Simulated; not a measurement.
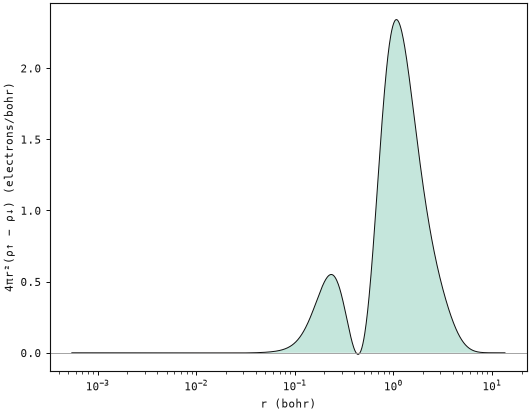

System: a free U atom, configuration [Rn] 5f3 6d1 7s2 (high spin). Level of theory: scalar-relativistic Kohn-Sham, PBE, spin-polarised, spherical densities, finite nucleus. Computed with the in-house radial solver.

```
Z 92
configuration [Rn] 5f3 6d1 7s2
relativity scalar-relativistic
functional pbe,pbe
spin polarised
nucleus finite rms 5.8571 fm
c 137.035999084
```

The plot shows the radial spin density.

> Read the plot.

The curve integrates to 4 unpaired electrons, held by 5f (+3) and 6d (+1). Its largest value, 2.34 electrons/bohr, lies near r = 1.1 bohr. Regions of the opposite sign are negligible.

Cost: the run behind this took 0.37 s of wall time on one thread (processor not recorded).
